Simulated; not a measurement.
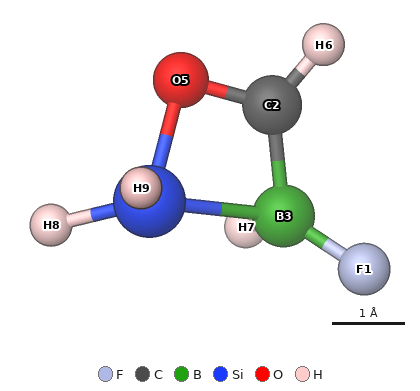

**Figure 1.** The starting structure (ball-and-stick view, seen at a tilt; atoms are numbered from 1 in the order of the input).

## Molecular dynamics of CH4BFOSi (part 1 of 4)

- system: CH4BFOSi
- method: RKS revPBE/6-31G*

It belongs to a series of runs on one base structure; here: dynamics from the start. Figures and captions count atoms from 1; the log counts them from 0 in places.

## Input
```yaml
crystal:
  periodic: [false, false, false]
  atoms:
    - { symbol: F, position_ang: [1.101444, 1.953638, 0.790423] }
    - { symbol: C, position_ang: [-0.224626, 0.57703, -0.999883] }
    - { symbol: B, position_ang: [0.815151, 0.760857, 0.165273] }
    - { symbol: Si, position_ang: [-0.353862, -0.901414, 0.73688] }
    - { symbol: O, position_ang: [-0.712755, -0.656961, -1.040023] }
    - { symbol: H, position_ang: [-0.660476, 1.256671, -1.761259] }
    - { symbol: H, position_ang: [1.76003, 0.044466, -0.191992] }
    - { symbol: H, position_ang: [0.082292, -2.329361, 0.941155] }
    - { symbol: H, position_ang: [-1.718797, -0.751226, 1.342327] }
basis:
  gaussian: { orbitals: "6-31G*" }
hamiltonian:
  xc: revpbe
md:
  timestep: 0.5
  n_steps: 400
  ensemble: nve
  temperature: 1000.0
  initial_velocities: maxwell_boltzmann
  seed: 374744
scf:
  lower_state_search: "off"
```

Machine: 2 threads of Arm Neoverse N1, 16 GiB of memory available, shared host.

Run as:
```bash
dft run input.yaml --threads 2 --pin off --max-ram 3072MiB --backend cpu --events-out ev --progress --plain --runs-dir out
```

## Log
```
Engine: dft, aarch64-unknown-linux-gnu
Functional definition: revPBE
  parameter kappa = 1.245
  parameter beta = 0.06672455060314922
  exchange = pbe_x(kappa = kappa, mu = beta*pi^2/3)
  correlation = pbe_c(beta = beta)
these checks for a lower state are left out or cut short: stability, starts, cluster_reference, orbital_swaps, neighbouring_geometries, increment
949 factors; their error is unknown
mean field evaluation 1: about -14412.0192 eV, gradient 4.3e1 eV
mean field evaluation 2: about -14398.5022 eV, gradient 9.2e1 eV
mean field evaluation 4: about -14415.7545 eV, gradient 6.7e0 eV
mean field evaluation 8: about -14415.8527 eV, gradient 9.3e-2 eV
mean field evaluation 16: about -14415.7710 eV, gradient 1.2e-3 eV
mean field -14415.77098806 eV, -529.7698124507 hartree, gradient 3.0e-6 eV, S^2 0.000000; 0 other end points of the search recorded, 0 dependent functions left out
the calculation of the forces begins
reference -14415.77102531 eV, -529.7698138198 hartree; 23, 23 occupied and 64, 64 virtual orbitals, 949 factors
md step     0: t =     0.00 fs  T =  1000.0 K  F+E_penalty+E_count = -14415.77098806 eV  E_kin = 0.904820 eV  conserved = -14414.86616807 eV  (18 SCF iters)
these checks for a lower state are left out or cut short: stability, starts, cluster_reference, orbital_swaps, neighbouring_geometries, increment
949 factors; their error is unknown
mean field -14415.75327438 eV, -529.7691614848 hartree, gradient 2.2e-6 eV, S^2 0.000000; 0 other end points of the search recorded, 0 dependent functions left out
the calculation of the forces begins
reference -14415.75331162 eV, -529.7691628534 hartree; 23, 23 occupied and 64, 64 virtual orbitals, 949 factors
md step     1: t =     0.50 fs  T =   980.8 K  F+E_penalty+E_count = -14415.75327438 eV  E_kin = 0.887446 eV  conserved = -14414.86582869 eV  (22 SCF iters)
[... from here on the SCF iterations and repeated set-up lines of each step are left out, up to the last step ...]
md step     2: t =     1.00 fs  T =   928.0 K  F+E_penalty+E_count = -14415.70492131 eV  E_kin = 0.839716 eV  conserved = -14414.86520514 eV  (22 SCF iters)
md step     3: t =     1.50 fs  T =   851.9 K  F+E_penalty+E_count = -14415.63533751 eV  E_kin = 0.770853 eV  conserved = -14414.86448420 eV  (22 SCF iters)
md step     4: t =     2.00 fs  T =   764.7 K  F+E_penalty+E_count = -14415.55571680 eV  E_kin = 0.691919 eV  conserved = -14414.86379760 eV  (22 SCF iters)
md step     5: t =     2.50 fs  T =   678.2 K  F+E_penalty+E_count = -14415.47688409 eV  E_kin = 0.613650 eV  conserved = -14414.86323390 eV  (23 SCF iters)
md step     6: t =     3.00 fs  T =   602.3 K  F+E_penalty+E_count = -14415.40780879 eV  E_kin = 0.544957 eV  conserved = -14414.86285180 eV  (23 SCF iters)
md step     7: t =     3.50 fs  T =   543.7 K  F+E_penalty+E_count = -14415.35460992 eV  E_kin = 0.491925 eV  conserved = -14414.86268484 eV  (22 SCF iters)
md step     8: t =     4.00 fs  T =   505.3 K  F+E_penalty+E_count = -14415.31998951 eV  E_kin = 0.457249 eV  conserved = -14414.86274038 eV  (23 SCF iters)
md step     9: t =     4.50 fs  T =   486.4 K  F+E_penalty+E_count = -14415.30310864 eV  E_kin = 0.440107 eV  conserved = -14414.86300132 eV  (22 SCF iters)
md step    10: t =     5.00 fs  T =   482.4 K  F+E_penalty+E_count = -14415.29988403 eV  E_kin = 0.436453 eV  conserved = -14414.86343066 eV  (22 SCF iters)
md step    11: t =     5.50 fs  T =   485.9 K  F+E_penalty+E_count = -14415.30364265 eV  E_kin = 0.439671 eV  conserved = -14414.86397142 eV  (22 SCF iters)
md step    12: t =     6.00 fs  T =   488.1 K  F+E_penalty+E_count = -14415.30614995 eV  E_kin = 0.441620 eV  conserved = -14414.86452945 eV  (22 SCF iters)
md step    13: t =     6.50 fs  T =   480.0 K  F+E_penalty+E_count = -14415.29924014 eV  E_kin = 0.434293 eV  conserved = -14414.86494761 eV  (22 SCF iters)
md step    14: t =     7.00 fs  T =   455.7 K  F+E_penalty+E_count = -14415.27737118 eV  E_kin = 0.412368 eV  conserved = -14414.86500363 eV  (22 SCF iters)
md step    15: t =     7.50 fs  T =   416.1 K  F+E_penalty+E_count = -14415.24096652 eV  E_kin = 0.376466 eV  conserved = -14414.86450081 eV  (22 SCF iters)
md step    16: t =     8.00 fs  T =   370.8 K  F+E_penalty+E_count = -14415.19903056 eV  E_kin = 0.335551 eV  conserved = -14414.86347912 eV  (23 SCF iters)
md step    17: t =     8.50 fs  T =   337.8 K  F+E_penalty+E_count = -14415.16799543 eV  E_kin = 0.305605 eV  conserved = -14414.86239004 eV  (23 SCF iters)
md step    18: t =     9.00 fs  T =   334.5 K  F+E_penalty+E_count = -14415.16461587 eV  E_kin = 0.302686 eV  conserved = -14414.86192955 eV  (22 SCF iters)
md step    19: t =     9.50 fs  T =   368.3 K  F+E_penalty+E_count = -14415.19574266 eV  E_kin = 0.333262 eV  conserved = -14414.86248020 eV  (22 SCF iters)
md step    20: t =    10.00 fs  T =   430.1 K  F+E_penalty+E_count = -14415.25289745 eV  E_kin = 0.389170 eV  conserved = -14414.86372714 eV  (23 SCF iters)
md step    21: t =    10.50 fs  T =   499.4 K  F+E_penalty+E_count = -14415.31685573 eV  E_kin = 0.451911 eV  conserved = -14414.86494467 eV  (23 SCF iters)
md step    22: t =    11.00 fs  T =   555.5 K  F+E_penalty+E_count = -14415.36825175 eV  E_kin = 0.502653 eV  conserved = -14414.86559894 eV  (23 SCF iters)
md step    23: t =    11.50 fs  T =   585.9 K  F+E_penalty+E_count = -14415.39576451 eV  E_kin = 0.530155 eV  conserved = -14414.86560949 eV  (23 SCF iters)
md step    24: t =    12.00 fs  T =   588.7 K  F+E_penalty+E_count = -14415.39782970 eV  E_kin = 0.532634 eV  conserved = -14414.86519585 eV  (23 SCF iters)
md step    25: t =    12.50 fs  T =   569.3 K  F+E_penalty+E_count = -14415.37971482 eV  E_kin = 0.515084 eV  conserved = -14414.86463053 eV  (23 SCF iters)
md step    26: t =    13.00 fs  T =   536.5 K  F+E_penalty+E_count = -14415.34949976 eV  E_kin = 0.485398 eV  conserved = -14414.86410145 eV  (23 SCF iters)
md step    27: t =    13.50 fs  T =   498.9 K  F+E_penalty+E_count = -14415.31511132 eV  E_kin = 0.451416 eV  conserved = -14414.86369483 eV  (23 SCF iters)
md step    28: t =    14.00 fs  T =   463.5 K  F+E_penalty+E_count = -14415.28284413 eV  E_kin = 0.419418 eV  conserved = -14414.86342627 eV  (23 SCF iters)
md step    29: t =    14.50 fs  T =   435.1 K  F+E_penalty+E_count = -14415.25697430 eV  E_kin = 0.393697 eV  conserved = -14414.86327734 eV  (24 SCF iters)
md step    30: t =    15.00 fs  T =   416.3 K  F+E_penalty+E_count = -14415.23992870 eV  E_kin = 0.376702 eV  conserved = -14414.86322652 eV  (24 SCF iters)
md step    31: t =    15.50 fs  T =   408.2 K  F+E_penalty+E_count = -14415.23257039 eV  E_kin = 0.369308 eV  conserved = -14414.86326221 eV  (24 SCF iters)
md step    32: t =    16.00 fs  T =   410.0 K  F+E_penalty+E_count = -14415.23434503 eV  E_kin = 0.370951 eV  conserved = -14414.86339424 eV  (24 SCF iters)
md step    33: t =    16.50 fs  T =   419.4 K  F+E_penalty+E_count = -14415.24316288 eV  E_kin = 0.379517 eV  conserved = -14414.86364548 eV  (23 SCF iters)
md step    34: t =    17.00 fs  T =   432.2 K  F+E_penalty+E_count = -14415.25512464 eV  E_kin = 0.391094 eV  conserved = -14414.86403040 eV  (23 SCF iters)
md step    35: t =    17.50 fs  T =   442.0 K  F+E_penalty+E_count = -14415.26445034 eV  E_kin = 0.399940 eV  conserved = -14414.86451047 eV  (24 SCF iters)
md step    36: t =    18.00 fs  T =   441.3 K  F+E_penalty+E_count = -14415.26425060 eV  E_kin = 0.399304 eV  conserved = -14414.86494658 eV  (24 SCF iters)
md step    37: t =    18.50 fs  T =   424.1 K  F+E_penalty+E_count = -14415.24878810 eV  E_kin = 0.383697 eV  conserved = -14414.86509113 eV  (25 SCF iters)
md step    38: t =    19.00 fs  T =   389.6 K  F+E_penalty+E_count = -14415.21721211 eV  E_kin = 0.352526 eV  conserved = -14414.86468586 eV  (25 SCF iters)
md step    39: t =    19.50 fs  T =   346.4 K  F+E_penalty+E_count = -14415.17711368 eV  E_kin = 0.313411 eV  conserved = -14414.86370287 eV  (25 SCF iters)
md step    40: t =    20.00 fs  T =   311.5 K  F+E_penalty+E_count = -14415.14440588 eV  E_kin = 0.281847 eV  conserved = -14414.86255867 eV  (25 SCF iters)
md step    41: t =    20.50 fs  T =   303.7 K  F+E_penalty+E_count = -14415.13673890 eV  E_kin = 0.274765 eV  conserved = -14414.86197368 eV  (25 SCF iters)
md step    42: t =    21.00 fs  T =   332.1 K  F+E_penalty+E_count = -14415.16288871 eV  E_kin = 0.300492 eV  conserved = -14414.86239676 eV  (25 SCF iters)
md step    43: t =    21.50 fs  T =   389.9 K  F+E_penalty+E_count = -14415.21631730 eV  E_kin = 0.352750 eV  conserved = -14414.86356684 eV  (24 SCF iters)
md step    44: t =    22.00 fs  T =   457.7 K  F+E_penalty+E_count = -14415.27892627 eV  E_kin = 0.414161 eV  conserved = -14414.86476548 eV  (24 SCF iters)
md step    45: t =    22.50 fs  T =   515.2 K  F+E_penalty+E_count = -14415.33155699 eV  E_kin = 0.466127 eV  conserved = -14414.86542993 eV  (24 SCF iters)
md step    46: t =    23.00 fs  T =   549.5 K  F+E_penalty+E_count = -14415.36263399 eV  E_kin = 0.497186 eV  conserved = -14414.86544808 eV  (23 SCF iters)
md step    47: t =    23.50 fs  T =   558.5 K  F+E_penalty+E_count = -14415.37040060 eV  E_kin = 0.505379 eV  conserved = -14414.86502177 eV  (23 SCF iters)
md step    48: t =    24.00 fs  T =   548.0 K  F+E_penalty+E_count = -14415.36029129 eV  E_kin = 0.495871 eV  conserved = -14414.86442030 eV  (23 SCF iters)
md step    49: t =    24.50 fs  T =   527.3 K  F+E_penalty+E_count = -14415.34095377 eV  E_kin = 0.477113 eV  conserved = -14414.86384042 eV  (23 SCF iters)
md step    50: t =    25.00 fs  T =   505.9 K  F+E_penalty+E_count = -14415.32113145 eV  E_kin = 0.457747 eV  conserved = -14414.86338451 eV  (23 SCF iters)
md step    51: t =    25.50 fs  T =   491.6 K  F+E_penalty+E_count = -14415.30790607 eV  E_kin = 0.444816 eV  conserved = -14414.86309009 eV  (23 SCF iters)
md step    52: t =    26.00 fs  T =   489.6 K  F+E_penalty+E_count = -14415.30595270 eV  E_kin = 0.442989 eV  conserved = -14414.86296373 eV  (24 SCF iters)
md step    53: t =    26.50 fs  T =   502.1 K  F+E_penalty+E_count = -14415.31732412 eV  E_kin = 0.454320 eV  conserved = -14414.86300371 eV  (24 SCF iters)
md step    54: t =    27.00 fs  T =   528.5 K  F+E_penalty+E_count = -14415.34142313 eV  E_kin = 0.478213 eV  conserved = -14414.86320999 eV  (24 SCF iters)
md step    55: t =    27.50 fs  T =   565.2 K  F+E_penalty+E_count = -14415.37500730 eV  E_kin = 0.511424 eV  conserved = -14414.86358350 eV  (23 SCF iters)
md step    56: t =    28.00 fs  T =   605.8 K  F+E_penalty+E_count = -14415.41223417 eV  E_kin = 0.548118 eV  conserved = -14414.86411584 eV  (22 SCF iters)
md step    57: t =    28.50 fs  T =   641.2 K  F+E_penalty+E_count = -14415.44490916 eV  E_kin = 0.580142 eV  conserved = -14414.86476690 eV  (22 SCF iters)
md step    58: t =    29.00 fs  T =   660.7 K  F+E_penalty+E_count = -14415.46326844 eV  E_kin = 0.597835 eV  conserved = -14414.86543311 eV  (22 SCF iters)
md step    59: t =    29.50 fs  T =   654.1 K  F+E_penalty+E_count = -14415.45776287 eV  E_kin = 0.591848 eV  conserved = -14414.86591455 eV  (22 SCF iters)
md step    60: t =    30.00 fs  T =   614.8 K  F+E_penalty+E_count = -14415.42223639 eV  E_kin = 0.556308 eV  conserved = -14414.86592880 eV  (22 SCF iters)
md step    61: t =    30.50 fs  T =   544.8 K  F+E_penalty+E_count = -14415.35815474 eV  E_kin = 0.492924 eV  conserved = -14414.86523026 eV  (22 SCF iters)
md step    62: t =    31.00 fs  T =   457.6 K  F+E_penalty+E_count = -14415.27790940 eV  E_kin = 0.414044 eV  conserved = -14414.86386574 eV  (22 SCF iters)
md step    63: t =    31.50 fs  T =   377.0 K  F+E_penalty+E_count = -14415.20350088 eV  E_kin = 0.341124 eV  conserved = -14414.86237731 eV  (22 SCF iters)
md step    64: t =    32.00 fs  T =   327.6 K  F+E_penalty+E_count = -14415.15805527 eV  E_kin = 0.296463 eV  conserved = -14414.86159262 eV  (22 SCF iters)
md step    65: t =    32.50 fs  T =   322.3 K  F+E_penalty+E_count = -14415.15361804 eV  E_kin = 0.291644 eV  conserved = -14414.86197408 eV  (22 SCF iters)
md step    66: t =    33.00 fs  T =   355.1 K  F+E_penalty+E_count = -14415.18446594 eV  E_kin = 0.321276 eV  conserved = -14414.86319038 eV  (22 SCF iters)
md step    67: t =    33.50 fs  T =   406.0 K  F+E_penalty+E_count = -14415.23181875 eV  E_kin = 0.367364 eV  conserved = -14414.86445455 eV  (22 SCF iters)
md step    68: t =    34.00 fs  T =   453.3 K  F+E_penalty+E_count = -14415.27535974 eV  E_kin = 0.410176 eV  conserved = -14414.86518387 eV  (22 SCF iters)
md step    69: t =    34.50 fs  T =   483.0 K  F+E_penalty+E_count = -14415.30227180 eV  E_kin = 0.437001 eV  conserved = -14414.86527089 eV  (22 SCF iters)
md step    70: t =    35.00 fs  T =   491.3 K  F+E_penalty+E_count = -14415.30947735 eV  E_kin = 0.444558 eV  conserved = -14414.86491926 eV  (22 SCF iters)
md step    71: t =    35.50 fs  T =   482.6 K  F+E_penalty+E_count = -14415.30102926 eV  E_kin = 0.436640 eV  conserved = -14414.86438897 eV  (22 SCF iters)
md step    72: t =    36.00 fs  T =   464.6 K  F+E_penalty+E_count = -14415.28427900 eV  E_kin = 0.420413 eV  conserved = -14414.86386600 eV  (22 SCF iters)
md step    73: t =    36.50 fs  T =   445.9 K  F+E_penalty+E_count = -14415.26692610 eV  E_kin = 0.403480 eV  conserved = -14414.86344591 eV  (23 SCF iters)
md step    74: t =    37.00 fs  T =   433.5 K  F+E_penalty+E_count = -14415.25537389 eV  E_kin = 0.392212 eV  conserved = -14414.86316186 eV  (23 SCF iters)
md step    75: t =    37.50 fs  T =   432.2 K  F+E_penalty+E_count = -14415.25404558 eV  E_kin = 0.391027 eV  conserved = -14414.86301855 eV  (23 SCF iters)
md step    76: t =    38.00 fs  T =   444.5 K  F+E_penalty+E_count = -14415.26519046 eV  E_kin = 0.402176 eV  conserved = -14414.86301397 eV  (23 SCF iters)
md step    77: t =    38.50 fs  T =   470.5 K  F+E_penalty+E_count = -14415.28884823 eV  E_kin = 0.425698 eV  conserved = -14414.86314983 eV  (23 SCF iters)
md step    78: t =    39.00 fs  T =   507.7 K  F+E_penalty+E_count = -14415.32280371 eV  E_kin = 0.459369 eV  conserved = -14414.86343422 eV  (22 SCF iters)
md step    79: t =    39.50 fs  T =   551.1 K  F+E_penalty+E_count = -14415.36250412 eV  E_kin = 0.498632 eV  conserved = -14414.86387239 eV  (23 SCF iters)
md step    80: t =    40.00 fs  T =   593.1 K  F+E_penalty+E_count = -14415.40106724 eV  E_kin = 0.536619 eV  conserved = -14414.86444861 eV  (23 SCF iters)
md step    81: t =    40.50 fs  T =   624.0 K  F+E_penalty+E_count = -14415.42967356 eV  E_kin = 0.564580 eV  conserved = -14414.86509386 eV  (22 SCF iters)
md step    82: t =    41.00 fs  T =   633.5 K  F+E_penalty+E_count = -14415.43881305 eV  E_kin = 0.573163 eV  conserved = -14414.86564984 eV  (23 SCF iters)
md step    83: t =    41.50 fs  T =   613.4 K  F+E_penalty+E_count = -14415.42086437 eV  E_kin = 0.555003 eV  conserved = -14414.86586144 eV  (23 SCF iters)
md step    84: t =    42.00 fs  T =   562.0 K  F+E_penalty+E_count = -14415.37396871 eV  E_kin = 0.508504 eV  conserved = -14414.86546437 eV  (23 SCF iters)
md step    85: t =    42.50 fs  T =   487.7 K  F+E_penalty+E_count = -14415.30572421 eV  E_kin = 0.441319 eV  conserved = -14414.86440548 eV  (23 SCF iters)
md step    86: t =    43.00 fs  T =   409.3 K  F+E_penalty+E_count = -14415.23345205 eV  E_kin = 0.370387 eV  conserved = -14414.86306469 eV  (23 SCF iters)
md step    87: t =    43.50 fs  T =   349.2 K  F+E_penalty+E_count = -14415.17810580 eV  E_kin = 0.315945 eV  conserved = -14414.86216100 eV  (23 SCF iters)
md step    88: t =    44.00 fs  T =   322.0 K  F+E_penalty+E_count = -14415.15359309 eV  E_kin = 0.291376 eV  conserved = -14414.86221714 eV  (23 SCF iters)
md step    89: t =    44.50 fs  T =   327.3 K  F+E_penalty+E_count = -14415.15919209 eV  E_kin = 0.296107 eV  conserved = -14414.86308468 eV  (23 SCF iters)
md step    90: t =    45.00 fs  T =   350.9 K  F+E_penalty+E_count = -14415.18161617 eV  E_kin = 0.317499 eV  conserved = -14414.86411741 eV  (24 SCF iters)
md step    91: t =    45.50 fs  T =   375.3 K  F+E_penalty+E_count = -14415.20438218 eV  E_kin = 0.339623 eV  conserved = -14414.86475887 eV  (24 SCF iters)
md step    92: t =    46.00 fs  T =   388.4 K  F+E_penalty+E_count = -14415.21630766 eV  E_kin = 0.351445 eV  conserved = -14414.86486290 eV  (24 SCF iters)
md step    93: t =    46.50 fs  T =   386.4 K  F+E_penalty+E_count = -14415.21424364 eV  E_kin = 0.349656 eV  conserved = -14414.86458767 eV  (23 SCF iters)
md step    94: t =    47.00 fs  T =   372.4 K  F+E_penalty+E_count = -14415.20115580 eV  E_kin = 0.336999 eV  conserved = -14414.86415630 eV  (23 SCF iters)
md step    95: t =    47.50 fs  T =   352.8 K  F+E_penalty+E_count = -14415.18289933 eV  E_kin = 0.319178 eV  conserved = -14414.86372152 eV  (24 SCF iters)
md step    96: t =    48.00 fs  T =   334.3 K  F+E_penalty+E_count = -14415.16580860 eV  E_kin = 0.302457 eV  conserved = -14414.86335184 eV  (24 SCF iters)
md step    97: t =    48.50 fs  T =   323.2 K  F+E_penalty+E_count = -14415.15547997 eV  E_kin = 0.292412 eV  conserved = -14414.86306768 eV  (24 SCF iters)
md step    98: t =    49.00 fs  T =   324.3 K  F+E_penalty+E_count = -14415.15630368 eV  E_kin = 0.293427 eV  conserved = -14414.86287647 eV  (24 SCF iters)
md step    99: t =    49.50 fs  T =   340.9 K  F+E_penalty+E_count = -14415.17125056 eV  E_kin = 0.308461 eV  conserved = -14414.86278933 eV  (24 SCF iters)
md step   100: t =    50.00 fs  T =   374.5 K  F+E_penalty+E_count = -14415.20164129 eV  E_kin = 0.338814 eV  conserved = -14414.86282687 eV  (24 SCF iters)
md step   101: t =    50.50 fs  T =   424.2 K  F+E_penalty+E_count = -14415.24681649 eV  E_kin = 0.383801 eV  conserved = -14414.86301512 eV  (24 SCF iters)
md step   102: t =    51.00 fs  T =   486.7 K  F+E_penalty+E_count = -14415.30375992 eV  E_kin = 0.440384 eV  conserved = -14414.86337587 eV  (24 SCF iters)
md step   103: t =    51.50 fs  T =   555.8 K  F+E_penalty+E_count = -14415.36682418 eV  E_kin = 0.502913 eV  conserved = -14414.86391114 eV  (24 SCF iters)
md step   104: t =    52.00 fs  T =   622.5 K  F+E_penalty+E_count = -14415.42782550 eV  E_kin = 0.563253 eV  conserved = -14414.86457274 eV  (23 SCF iters)
md step   105: t =    52.50 fs  T =   676.1 K  F+E_penalty+E_count = -14415.47694284 eV  E_kin = 0.611715 eV  conserved = -14414.86522744 eV  (23 SCF iters)
md step   106: t =    53.00 fs  T =   706.5 K  F+E_penalty+E_count = -14415.50491127 eV  E_kin = 0.639272 eV  conserved = -14414.86563899 eV  (22 SCF iters)
md step   107: t =    53.50 fs  T =   708.6 K  F+E_penalty+E_count = -14415.50664287 eV  E_kin = 0.641113 eV  conserved = -14414.86553034 eV  (22 SCF iters)
md step   108: t =    54.00 fs  T =   685.7 K  F+E_penalty+E_count = -14415.48517547 eV  E_kin = 0.620394 eV  conserved = -14414.86478149 eV  (22 SCF iters)
md step   109: t =    54.50 fs  T =   651.3 K  F+E_penalty+E_count = -14415.45299624 eV  E_kin = 0.589323 eV  conserved = -14414.86367309 eV  (23 SCF iters)
md step   110: t =    55.00 fs  T =   623.9 K  F+E_penalty+E_count = -14415.42742920 eV  E_kin = 0.564553 eV  conserved = -14414.86287651 eV  (23 SCF iters)
md step   111: t =    55.50 fs  T =   616.4 K  F+E_penalty+E_count = -14415.42067283 eV  E_kin = 0.557701 eV  conserved = -14414.86297169 eV  (23 SCF iters)
md step   112: t =    56.00 fs  T =   627.3 K  F+E_penalty+E_count = -14415.43147407 eV  E_kin = 0.567582 eV  conserved = -14414.86389231 eV  (23 SCF iters)
md step   113: t =    56.50 fs  T =   642.2 K  F+E_penalty+E_count = -14415.44606007 eV  E_kin = 0.581077 eV  conserved = -14414.86498340 eV  (23 SCF iters)
md step   114: t =    57.00 fs  T =   643.2 K  F+E_penalty+E_count = -14415.44756213 eV  E_kin = 0.581963 eV  conserved = -14414.86559875 eV  (23 SCF iters)
md step   115: t =    57.50 fs  T =   619.1 K  F+E_penalty+E_count = -14415.42568702 eV  E_kin = 0.560159 eV  conserved = -14414.86552789 eV  (23 SCF iters)
md step   116: t =    58.00 fs  T =   569.6 K  F+E_penalty+E_count = -14415.38033558 eV  E_kin = 0.515386 eV  conserved = -14414.86494947 eV  (23 SCF iters)
md step   117: t =    58.50 fs  T =   503.1 K  F+E_penalty+E_count = -14415.31938480 eV  E_kin = 0.455211 eV  conserved = -14414.86417363 eV  (22 SCF iters)
md step   118: t =    59.00 fs  T =   431.8 K  F+E_penalty+E_count = -14415.25418712 eV  E_kin = 0.390734 eV  conserved = -14414.86345281 eV  (22 SCF iters)
md step   119: t =    59.50 fs  T =   367.7 K  F+E_penalty+E_count = -14415.19566725 eV  E_kin = 0.332745 eV  conserved = -14414.86292180 eV  (22 SCF iters)
md step   120: t =    60.00 fs  T =   319.9 K  F+E_penalty+E_count = -14415.15208364 eV  E_kin = 0.289469 eV  conserved = -14414.86261473 eV  (22 SCF iters)
```

Time and hardware: the revPBE/6-31G* dynamics run behind this (9 atoms in its input) took 10 min of wall time on 2 threads of Arm Neoverse N1. The machine was shared, and the program was a development build.
